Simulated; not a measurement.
# CH2AgOZn (charge −1): what the fields show

The calculation's input:

```
basis:
  gaussian: {orbitals: def2-TZVPD}
crystal:
  periodic: [false, false, false]
  atoms:
    - {symbol: C, position_ang: [1.500742, 0.145762, -2.405005]}
    - {symbol: Ag, position_ang: [0.896223, 0.962427, -0.514506]}
    - {symbol: O, position_ang: [1.765437, -1.016923, -2.720811]}
    - {symbol: Zn, position_ang: [1.350673, -1.957350, -0.467553]}
    - {symbol: H, position_ang: [1.604508, 0.870513, -3.279752]}
    - {symbol: H, position_ang: [0.417784, 1.769271, 0.879720]}
total_charge: -1
hamiltonian: {xc: pbe0}
output: {forces: true, orbitals: {seedname: orbitals}}
```

Run with:

```sh
dft run input.yaml --threads 2 --pin off --max-ram 4350MiB --events-out events.jsonl --progress --plain --runs-dir runs
```

Geometry: PBE0-D3(BJ)/def2-SVPD; core potentials replace the inner electrons of Ag.

Method: isolated molecule in a Gaussian basis; Kohn-Sham density functional theory, functional PBE0.

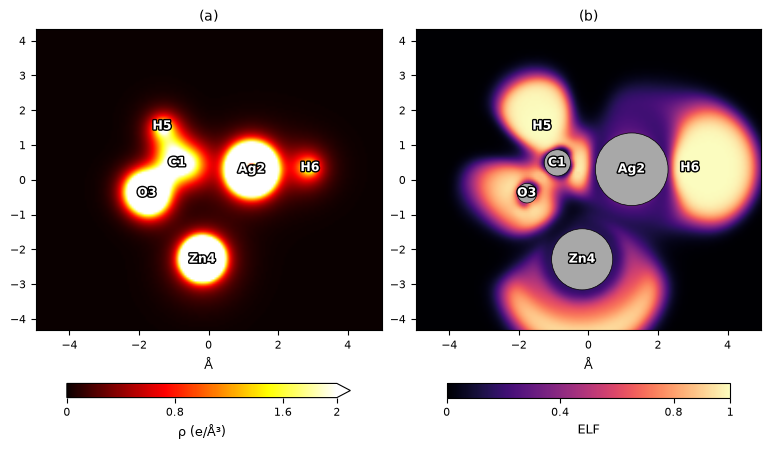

Figure 1. (a) electron density; (b) ELF on the molecular plane. Grey discs cover the atomic cores in the ELF map.

What do the fields say about this system?

The plane passes through C, Ag, O, Zn and H nuclei. Zn4···O3 (2.48 Å): the density falls to about 0.2 e/Å³ on the way; the ELF dips to about 0.10 between them. C–O (1.23 Å): ρ is about 3.2 e/Å³ halfway; the ELF peaks at about 0.85 between the atoms, as expected for a short, strongly polar bond. C–Ag (2.15 Å): the density is about 0.67 e/Å³ at the midpoint; the ELF peaks at about 0.95 in the valence shell of C, 0.6 Å from its nucleus, and is about 0.25 at the midpoint. C–H (1.14 Å): ρ is about 1.8 e/Å³ halfway; the ELF climbs to about 1 towards the hydrogen, as it does in any bond to H (an ordinary covalent bond to hydrogen). Ag–H (1.68 Å): ρ is about 1.4 e/Å³ halfway; the ELF climbs to about 1 towards the hydrogen. The ELF also peaks beside O3, away from the bonds: lone-pair regions.

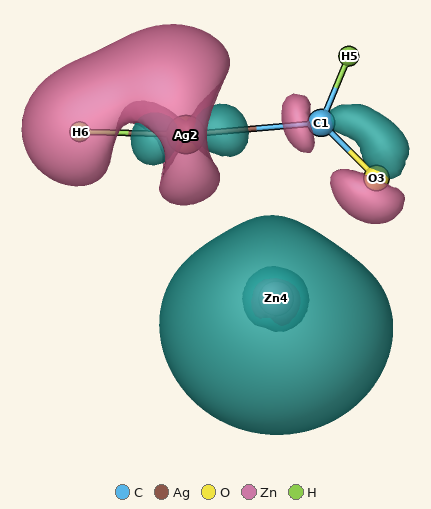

Figure 2. The HOMO at ±0.08 Å⁻³ᐟ² (teal and pink are the two phases), seen across its widest extent.

Describe this orbital and give its energy.

By Hirshfeld shares it lies mainly on Zn4 (about 65 %), Ag2 (about 25 %) and H6 (about 10 %). Its energy is −1.31 eV.

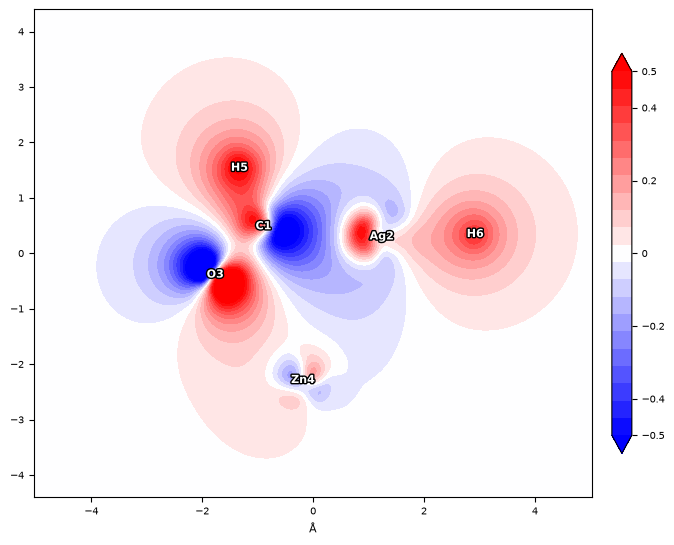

Figure 3. The HOMO−1 on the molecular plane (values in Å⁻³ᐟ²; the overall sign is arbitrary).

Where does this orbital lie, and at what energy?

It lies mainly on O3 (about 30 %), C1 (about 30 %), Ag2 (about 15 %), H5 (about 10 %) and H6 (about 10 %); it is symmetric in the molecular plane (an in-plane orbital: σ, lone-pair or in-plane π type). Its energy is −1.49 eV.

The run behind this (6 atoms in its input) took 7.2 s on 2 threads of Arm Neoverse V2. The host was shared with other jobs. The program was a development build.
